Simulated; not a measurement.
# ZnCdO2: how the settings move a single-point run

How sensitive is a single-point run of ZnCdO2 to its settings? A reference run comes first, then six runs with altered input. The cell is built on a prototype (ordering on zincblende) and needn't be the phase found in nature.

Computed with an electronic-structure code (reference: DFT, PBEsol, plane waves, PAW, unless a step's input says otherwise).

### Step 1. Starting point

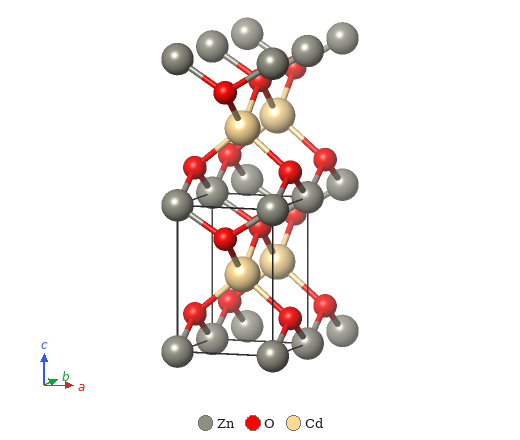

Start, viewed slightly off an axis; zinc grey, oxygen red, cadmium orange. 1×2×2 cells are drawn. Atoms on the faces are drawn again on the opposite ones.

Structure file:

```cif
data_structure
_symmetry_space_group_name_H-M 'P-4m2'
_symmetry_Int_Tables_number 115
_cell_length_a 3.3660
_cell_length_b 3.3660
_cell_length_c 4.8935
_cell_angle_alpha 90.000
_cell_angle_beta 90.000
_cell_angle_gamma 90.000
_cell_volume 55.44
loop_
_atom_site_label
_atom_site_type_symbol
_atom_site_symmetry_multiplicity
_atom_site_Wyckoff_symbol
_atom_site_fract_x
_atom_site_fract_y
_atom_site_fract_z
_atom_site_occupancy
Zn1 Zn 1 a 0.00000 0.00000 0.00000 1
O1 O 2 g 0.00000 0.50000 0.21484 1
Cd1 Cd 1 c 0.50000 0.50000 0.50000 1
```

### Step 2. Baseline

Input file input.yaml:

```yaml
crystal:
  lattice:
    - [3.365972409, 0.0, 0.0]
    - [0.0, 3.365972409, 0.0]
    - [0.0, 0.0, 4.8935024837]
  atoms:
    - { symbol: Zn, position: [0.0, 0.0, 0.0] }
    - { symbol: O, position: [0.0, 0.5, 0.2148355518] }
    - { symbol: Cd, position: [0.5, 0.5, 0.5] }
    - { symbol: O, position: [0.5, 0.0, 0.7851644482] }
kpoints:
  mp_grid: { grid: [6, 6, 4] }
hamiltonian:
  xc: pbesol
scf:
  occupations: { method: fermi_dirac, width: 0.02 }
  n_extra_bands: 5
output:
  forces: true
  stress: true
  eigenvalues: true
```

Command:

```bash
$ dft run input.yaml --threads 4 --pin off --max-ram 3686MiB --backend cpu --events-out ev --progress --plain --runs-dir out
```

Log, cut to the lines that bear on the results:

```text
Warning: RAYON_NUM_THREADS=4 ignored (pool sized by the plan → 4); use --threads N
scf.n_extra_bands = 5 over 22 filled bands (N_el = 44.0): the run solves 27 bands
[...]
Pseudopotentials: kind: paw
Pseudopotential: Zn, paw, valence charge 12, recommended cutoff 420 eV (normal), Zn.paw
Pseudopotential: O, paw, valence charge 6, recommended cutoff 420 eV (normal), O.paw
Pseudopotential: Cd, paw, valence charge 20, recommended cutoff 420 eV (normal), Cd.paw
Functional definition: PBEsol
[...]
Crystal: 4 atoms, lattice volume = 55.442 Å³
Basis set: ecut = 420 eV, 1073 PW (Γ), exchange–correlation on 48×48×72 points (8 copies of the dense FFT grid, shifted against one another)
Bands: 27, of which v1, the nominal top of the filled ones, is band 22 counted from 1 (21 counted from 0)
Symmetry: 8 space group operations
Space group: P-4m2 (ITA 115), of the structure as read, at distance tolerance 3.8e-5 Å
k-points: 30 of 144 (time reversal used)
[...]
SCF iter   1: F=—  HF=-12586.413986 eV  |F-HF|=—  |Δ(HF+E_count)|=         —  Δρ=1.55e-2  dr2=1.15e-1  ethr=1.77e-3  ⟨swp⟩=5.9  Hψ=3307  notcnv=0
[...]
SCF iter   7: F=-12586.385613 eV  HF=-12586.385613 eV  |F-HF|=7.62e-9  |Δ(HF+E_count)|=   8.10e-8  Δρ=6.55e-6  dr2=1.47e-8  ethr=2.27e-10  ⟨swp⟩=7.7  Hψ=3190  notcnv=0
[...]
SCF converged after 7 iterations
Free energy (F): -12586.385613 eV
[...]
E sigma→0 (E₀):  -12586.385357 eV
Entropy (-TS):   -0.000512 eV (-0.128 meV/atom)
Fermi energy:    8.300226 eV
[...]
--- Forces (eV/Å), atoms counted from 1 ---
  atom   1  Zn    -0.00000000     0.00000000     0.00000000
  atom   2  O      0.00000000     0.00000000     0.03520461
  atom   3  Cd     0.00000000     0.00000000     0.00000000
  atom   4  O      0.00000000     0.00000000    -0.03520461
[...]
--- Stress (GPa, compression-positive) ---
       -0.890065       0.000000      -0.000000
        0.000000      -0.890065       0.000000
       -0.000000       0.000000      -0.884585
  P = ⅓ Tr σ = -0.8882 GPa (-8.882 kbar)
--- Band table (eV; the first three rows and the last of 30) ---
  k-point 0: bands = ["-91.9543", "-53.1003", "-53.1003", "-53.0300", "-9.1561", "-8.4693", "1.2161", "1.3642", "1.4086", "1.4086", "2.0839", "3.1527", "3.1817", "3.1817", "3.4961", "4.0448", "5.0933", "6.2254", "6.2254", "8.1344", "8.2064", "8.2965", "8.2965", "13.3907", "16.2232", [...]
[...]
```

Wall time 1.6 s (4 threads of an x86-64 CPU, shared host); peak memory 0.44 GiB.

### Step 3. Changing settings: mp_grid.grid [8, 8, 1]

Edit input.yaml of step 2 so:

```diff
@@ -11,3 +11,3 @@
 kpoints:
-  mp_grid: { grid: [6, 6, 4] }
+  mp_grid: { grid: [8, 8, 1] }
 hamiltonian:
```

Command:

```bash
$ dft run input.yaml --threads 4 --pin off --max-ram 3686MiB --backend cpu --events-out ev --progress --plain --runs-dir out
```

Log, cut to the lines that bear on the results:

```text
Warning: RAYON_NUM_THREADS=4 ignored (pool sized by the plan → 4); use --threads N
scf.n_extra_bands = 5 over 22 filled bands (N_el = 44.0): the run solves 27 bands
[...]
[... 5 set-up lines as earlier in the session ...]
[...]
Crystal: 4 atoms, lattice volume = 55.442 Å³
Basis set: ecut = 420 eV, 1073 PW (Γ), exchange–correlation on 48×48×72 points (8 copies of the dense FFT grid, shifted against one another)
Bands: 27, of which v1, the nominal top of the filled ones, is band 22 counted from 1 (21 counted from 0)
[... 2 set-up lines as earlier in the session ...]
k-points: 15 of 64
[...]
SCF iter   1: F=—  HF=-12586.390491 eV  |F-HF|=—  |Δ(HF+E_count)|=         —  Δρ=2.19e-2  dr2=2.01e-1  ethr=1.77e-3  ⟨swp⟩=6.0  Hψ=1672  notcnv=0
[...]
SCF iter   8: F=-12586.338839 eV  HF=-12586.338839 eV  |F-HF|=2.30e-8  |Δ(HF+E_count)|=   1.44e-7  Δρ=8.51e-6  dr2=2.95e-8  ethr=2.27e-10  ⟨swp⟩=7.9  Hψ=1700  notcnv=0
[...]
SCF converged after 8 iterations
Free energy (F): -12586.338839 eV
[...]
E sigma→0 (E₀):  -12586.338039 eV
Entropy (-TS):   -0.001599 eV (-0.400 meV/atom)
Fermi energy:    8.231701 eV
[...]
--- Forces (eV/Å), atoms counted from 1 ---
  atom   1  Zn     0.00000000     0.00000000     0.00000000
  atom   2  O      0.00000000     0.00000000     0.06965812
  atom   3  Cd     0.00000000     0.00000000     0.00000000
  atom   4  O      0.00000000     0.00000000    -0.06965812
[...]
--- Stress (GPa, compression-positive) ---
       -2.842254       0.000000       0.000000
        0.000000      -2.842254       0.000000
        0.000000       0.000000       3.198794
  P = ⅓ Tr σ = -0.8286 GPa (-8.286 kbar)
--- Band table (eV; the first three rows and the last of 15) ---
[... band rows left out ...]
[...]
```

It took 1.7 s on 4 threads of an x86-64 CPU, shared host; peak memory 0.4 GiB.

Changing the k-point mesh moves the energy by +11.7 meV/atom, and the largest force goes from 0.04 to 0.07 eV/Å. The energy is not variational in the mesh, so the sign tells nothing.

### Step 4. Changing settings: ecutwfc 750

Edit input.yaml of step 2 so:

```diff
@@ -21 +21,3 @@
   eigenvalues: true
+basis:
+  ecutwfc: 750
```

Command:

```bash
$ dft run input.yaml --threads 4 --pin off --max-ram 3686MiB --backend cpu --events-out ev --progress --plain --runs-dir out
```

Log, cut to the lines that bear on the results:

```text
Warning: RAYON_NUM_THREADS=4 ignored (pool sized by the plan → 4); use --threads N
scf.n_extra_bands = 5 over 22 filled bands (N_el = 44.0): the run solves 27 bands
[...]
[... 5 set-up lines as earlier in the session ...]
[...]
Crystal: 4 atoms, lattice volume = 55.442 Å³
Basis set: ecut = 750 eV, 2589 PW (Γ), exchange–correlation on 64×64×90 points (8 copies of the dense FFT grid, shifted against one another)
Bands: 27, of which v1, the nominal top of the filled ones, is band 22 counted from 1 (21 counted from 0)
[... 2 set-up lines as earlier in the session ...]
[...]
SCF iter   1: F=—  HF=-12586.435118 eV  |F-HF|=—  |Δ(HF+E_count)|=         —  Δρ=1.54e-2  dr2=1.14e-1  ethr=1.77e-3  ⟨swp⟩=5.2  Hψ=4061  notcnv=0
[...]
SCF iter   7: F=-12586.405244 eV  HF=-12586.405244 eV  |F-HF|=3.50e-9  |Δ(HF+E_count)|=   7.55e-8  Δρ=7.05e-6  dr2=2.36e-8  ethr=2.27e-10  ⟨swp⟩=9.4  Hψ=4481  notcnv=0
[...]
SCF converged after 7 iterations
Free energy (F): -12586.405244 eV
[...]
E sigma→0 (E₀):  -12586.404987 eV
Entropy (-TS):   -0.000514 eV (-0.129 meV/atom)
Fermi energy:    8.298846 eV
[...]
--- Forces (eV/Å), atoms counted from 1 ---
  atom   1  Zn    -0.00000000     0.00000000     0.00000000
  atom   2  O      0.00000000     0.00000000     0.03306926
  atom   3  Cd     0.00000000     0.00000000     0.00000000
  atom   4  O      0.00000000     0.00000000    -0.03306926
[...]
--- Stress (GPa, compression-positive) ---
       -0.894667       0.000000      -0.000000
        0.000000      -0.894667       0.000000
       -0.000000       0.000000      -0.888992
  P = ⅓ Tr σ = -0.8928 GPa (-8.928 kbar)
--- Band table (eV; the first three rows and the last of 30) ---
[... band rows left out ...]
[...]
```

Wall time 2.6 s (4 threads of an x86-64 CPU, shared host); peak memory 0.48 GiB.

Changing the cutoff moves the energy by -4.9 meV/atom. More plane waves (750 against 420 eV) lower the energy, so the reference carries about that much basis error. Cost: 2.6 s against 1.6 s.

### Step 5. Changed: occupations.method methfessel_paxton, occupations.width 0.001

Edit input.yaml of step 2 so:

```diff
@@ -15,3 +15,3 @@
 scf:
-  occupations: { method: fermi_dirac, width: 0.02 }
+  occupations: { method: methfessel_paxton, width: 0.001 }
   n_extra_bands: 5
```

Command:

```bash
$ dft run input.yaml --threads 4 --pin off --max-ram 3686MiB --backend cpu --events-out ev --progress --plain --runs-dir out
```

Log, cut to the lines that bear on the results:

```text
Warning: RAYON_NUM_THREADS=4 ignored (pool sized by the plan → 4); use --threads N
scf.n_extra_bands = 5 over 22 filled bands (N_el = 44.0): the run solves 27 bands
[...]
[... 5 set-up lines as earlier in the session ...]
[...]
Crystal: 4 atoms, lattice volume = 55.442 Å³
Basis set: ecut = 420 eV, 1073 PW (Γ), exchange–correlation on 48×48×72 points (8 copies of the dense FFT grid, shifted against one another)
Bands: 27, of which v1, the nominal top of the filled ones, is band 22 counted from 1 (21 counted from 0)
[... 2 set-up lines as earlier in the session ...]
[...]
Free energy (F): -12586.385202 eV
[...]
E sigma→0 (E₀):  -12586.385202 eV
Entropy (-TS):   -0.000004 eV (-0.001 meV/atom)
Fermi energy:    8.296271 eV
Step filling:    the computed levels leave a gap of 0.0000 eV = 0.0 smearing widths at the electron count; against every level under it full and every level over it empty, smearing changes F+E_penalty+E_count by -3.92e-3 meV and its σ→0 estimate by -2.94e-3 meV
[...]
--- Forces (eV/Å), atoms counted from 1 ---
  atom   1  Zn    -0.00000000     0.00000000     0.00000000
  atom   2  O      0.00000000     0.00000000     0.03514603
  atom   3  Cd    -0.00000000     0.00000000     0.00000000
  atom   4  O      0.00000000     0.00000000    -0.03514603
[...]
--- Stress (GPa, compression-positive) ---
       -0.890389       0.000000      -0.000000
        0.000000      -0.890389       0.000000
       -0.000000       0.000000      -0.884776
  P = ⅓ Tr σ = -0.8885 GPa (-8.885 kbar)
--- Band table (eV; the first three rows and the last of 30) ---
[... band rows left out ...]
[...]
```

Run time: 2.2 s. Hardware: 4 threads of an x86-64 CPU, shared host; peak memory 0.44 GiB.

Changing the smearing leaves the energy as it was (0.0 meV/atom). Cost: 12 SCF cycles against 7.

### Step 6. Variant: preconditioner kerker

Edit input.yaml of step 2 so:

```diff
@@ -17,2 +17,3 @@
   n_extra_bands: 5
+  mixing: { preconditioner: kerker }
 output:
```

Command:

```bash
$ dft run input.yaml --threads 4 --pin off --max-ram 3686MiB --backend cpu --events-out ev --progress --plain --runs-dir out
```

Log, cut to the lines that bear on the results:

```text
Warning: RAYON_NUM_THREADS=4 ignored (pool sized by the plan → 4); use --threads N
scf.n_extra_bands = 5 over 22 filled bands (N_el = 44.0): the run solves 27 bands
[...]
[... 5 set-up lines as earlier in the session ...]
[...]
Crystal: 4 atoms, lattice volume = 55.442 Å³
Basis set: ecut = 420 eV, 1073 PW (Γ), exchange–correlation on 48×48×72 points (8 copies of the dense FFT grid, shifted against one another)
Bands: 27, of which v1, the nominal top of the filled ones, is band 22 counted from 1 (21 counted from 0)
[... 2 set-up lines as earlier in the session ...]
[...]
SCF iter   1: F=—  HF=-12586.413986 eV  |F-HF|=—  |Δ(HF+E_count)|=         —  Δρ=1.55e-2  dr2=1.15e-1  ethr=1.77e-3  ⟨swp⟩=5.9  Hψ=3307  notcnv=0
[...]
SCF iter   8: F=-12586.385613 eV  HF=-12586.385613 eV  |F-HF|=1.73e-8  |Δ(HF+E_count)|=   3.33e-7  Δρ=6.71e-6  dr2=5.71e-8  ethr=2.27e-10  ⟨swp⟩=7.7  Hψ=3441  notcnv=0
[...]
SCF converged after 8 iterations
Free energy (F): -12586.385613 eV
[...]
E sigma→0 (E₀):  -12586.385357 eV
Entropy (-TS):   -0.000512 eV (-0.128 meV/atom)
Fermi energy:    8.300172 eV
[...]
--- Forces (eV/Å), atoms counted from 1 ---
  atom   1  Zn    -0.00000000     0.00000000     0.00000000
  atom   2  O      0.00000000     0.00000000     0.03516000
  atom   3  Cd    -0.00000000     0.00000000     0.00000000
  atom   4  O      0.00000000     0.00000000    -0.03516000
[...]
--- Stress (GPa, compression-positive) ---
       -0.889981       0.000000      -0.000000
        0.000000      -0.889981       0.000000
       -0.000000       0.000000      -0.884863
  P = ⅓ Tr σ = -0.8883 GPa (-8.883 kbar)
--- Band table (eV; the first three rows and the last of 30) ---
[... band rows left out ...]
[...]
```

Wall time 2.2 s (4 threads of an x86-64 CPU, shared host); peak memory 0.43 GiB.

Same state: the changed mixing leaves the energy within 0.5 meV/atom. Cost: 8 SCF cycles against 7.

### Step 7. Changing settings: mp_grid.grid [2, 2, 2]

Edit input.yaml of step 2 so:

```diff
@@ -11,3 +11,3 @@
 kpoints:
-  mp_grid: { grid: [6, 6, 4] }
+  mp_grid: { grid: [2, 2, 2] }
 hamiltonian:
```

Command:

```bash
$ dft run input.yaml --threads 4 --pin off --max-ram 3686MiB --backend cpu --events-out ev --progress --plain --runs-dir out
```

Log, cut to the lines that bear on the results:

```text
Warning: RAYON_NUM_THREADS=4 ignored (pool sized by the plan → 4); use --threads N
scf.n_extra_bands = 5 over 22 filled bands (N_el = 44.0): the run solves 27 bands
[...]
[... 5 set-up lines as earlier in the session ...]
[...]
Crystal: 4 atoms, lattice volume = 55.442 Å³
Basis set: ecut = 420 eV, 1073 PW (Γ), exchange–correlation on 48×48×72 points (8 copies of the dense FFT grid, shifted against one another)
Bands: 27, of which v1, the nominal top of the filled ones, is band 22 counted from 1 (21 counted from 0)
[... 2 set-up lines as earlier in the session ...]
k-points: 6 of 8
[...]
SCF iter   1: F=—  HF=-12585.920997 eV  |F-HF|=—  |Δ(HF+E_count)|=         —  Δρ=1.61e-2  dr2=1.23e-1  ethr=1.77e-3  ⟨swp⟩=5.8  Hψ=665  notcnv=0
[...]
SCF iter  12: F=-12585.888137 eV  HF=-12585.888137 eV  |F-HF|=6.80e-9  |Δ(HF+E_count)|=   8.30e-8  Δρ=4.00e-6  dr2=5.78e-9  ethr=2.27e-10  ⟨swp⟩=6.8  Hψ=598  notcnv=0
[...]
SCF converged after 12 iterations
Free energy (F): -12585.888137 eV
[...]
E sigma→0 (E₀):  -12585.884286 eV
Entropy (-TS):   -0.007701 eV (-1.925 meV/atom)
Fermi energy:    8.260638 eV
[...]
--- Forces (eV/Å), atoms counted from 1 ---
  atom   1  Zn     0.00000000     0.00000000     0.00000000
  atom   2  O      0.00000000     0.00000000    -0.12119917
  atom   3  Cd    -0.00000000     0.00000000     0.00000000
  atom   4  O      0.00000000     0.00000000     0.12119917
[...]
--- Stress (GPa, compression-positive) ---
        0.712611       0.000000       0.000000
        0.000000       0.712611       0.000000
        0.000000       0.000000      -1.875783
  P = ⅓ Tr σ = -0.1502 GPa (-1.502 kbar)
--- Band table (eV; the first three rows and the last of 6) ---
[... band rows left out ...]
[...]
```

It took 0.82 s on 4 threads of an x86-64 CPU, shared host; peak memory 0.38 GiB.

Changing the k-point mesh moves the energy by +124.4 meV/atom, and the pressure goes from -0.9 to -0.2 GPa and the largest force goes from 0.04 to 0.12 eV/Å. The energy is not variational in the mesh, so the sign tells nothing. Cost: 12 SCF cycles against 7, 0.82 s against 1.6 s.

### Step 8. Variant: xc lda

Edit input.yaml of step 2 so:

```diff
@@ -13,3 +13,3 @@
 hamiltonian:
-  xc: pbesol
+  xc: lda
 scf:
```

Command:

```bash
$ dft run input.yaml --threads 4 --pin off --max-ram 3686MiB --backend cpu --events-out ev --progress --plain --runs-dir out
```

Log, cut to the lines that bear on the results:

```text
Warning: RAYON_NUM_THREADS=4 ignored (pool sized by the plan → 4); use --threads N
scf.n_extra_bands = 5 over 22 filled bands (N_el = 44.0): the run solves 27 bands
[...]
[... 4 set-up lines as earlier in the session ...]
Functional definition: SPW92
[...]
Crystal: 4 atoms, lattice volume = 55.442 Å³
Basis set: ecut = 420 eV, 1073 PW (Γ)
Bands: 27, of which v1, the nominal top of the filled ones, is band 22 counted from 1 (21 counted from 0)
[... 2 set-up lines as earlier in the session ...]
k-points: 30 of 144 (time reversal used)
[...]
SCF iter   1: F=—  HF=-12474.447150 eV  |F-HF|=—  |Δ(HF+E_count)|=         —  Δρ=1.90e-2  dr2=1.81e-1  ethr=1.77e-3  ⟨swp⟩=5.9  Hψ=3315  notcnv=0
[...]
SCF iter   8: F=-12474.399845 eV  HF=-12474.399845 eV  |F-HF|=4.18e-9  |Δ(HF+E_count)|=   3.12e-8  Δρ=3.60e-6  dr2=4.97e-9  ethr=2.27e-10  ⟨swp⟩=4.0  Hψ=2394  notcnv=0
[...]
SCF converged after 8 iterations
Free energy (F): -12474.399845 eV
[...]
E sigma→0 (E₀):  -12474.399588 eV
Entropy (-TS):   -0.000514 eV (-0.128 meV/atom)
Fermi energy:    8.021364 eV
[...]
--- Forces (eV/Å), atoms counted from 1 ---
  atom   1  Zn     0.00000000     0.00000000     0.00000000
  atom   2  O      0.00000000     0.00000000     0.03419310
  atom   3  Cd    -0.00000000     0.00000000     0.00000000
  atom   4  O      0.00000000     0.00000000    -0.03419310
[...]
--- Stress (GPa, compression-positive) ---
       -5.673233       0.000000      -0.000000
        0.000000      -5.673233       0.000000
       -0.000000       0.000000      -5.737889
  P = ⅓ Tr σ = -5.6948 GPa (-56.948 kbar)
--- Band table (eV; the first three rows and the last of 30) ---
[... band rows left out ...]
[...]
```

Run time: 2 s. Hardware: 4 threads of an x86-64 CPU, shared host; peak memory 0.42 GiB.

After a change of functional the difference of the totals has no physical meaning; the pressure goes from -0.9 to -5.7 GPa. At this fixed cell a lower pressure means that this functional prefers a smaller volume than the reference.

### Step 9. Side by side

```
                                                             run     ending       energy change  pressure (GPa)  gap (eV)  force (eV/Å)  cycles    time
                                                       reference  converged                   0            -0.9      0.00          0.04       7   1.6 s
                                       1: mp_grid.grid [8, 8, 1]  converged      +11.7 meV/atom            -0.8      0.00          0.07       8   1.7 s
                                                  2: ecutwfc 750  converged       -4.9 meV/atom            -0.9      0.00          0.03       7   2.6 s
3: occupations.method methfessel_paxton, occupations.width 0.001  converged  0.0 meV/atom (σ→0)            -0.9      0.00          0.04      12   2.2 s
                                        4: preconditioner kerker  converged        0.0 meV/atom            -0.9      0.00          0.04       8   2.2 s
                                       5: mp_grid.grid [2, 2, 2]  converged     +124.4 meV/atom            -0.2      0.00          0.12      12  0.82 s
                                                       6: xc lda  converged      not comparable            -5.7      0.00          0.03       8     2 s
```

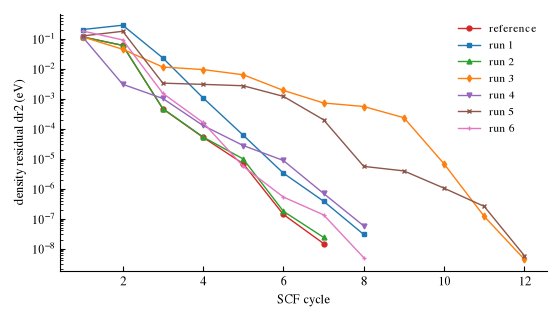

Residual by cycle in the longest SCF loop of each run; runs are numbered as in the table.

**Reading.** Semilocal functionals close small gaps, so the missing gap need not be the real solid's. Of the variants the dearest is «ecutwfc 750» (2.6 s), the cheapest «mp_grid.grid [2, 2, 2]» (0.82 s), on a shared host.
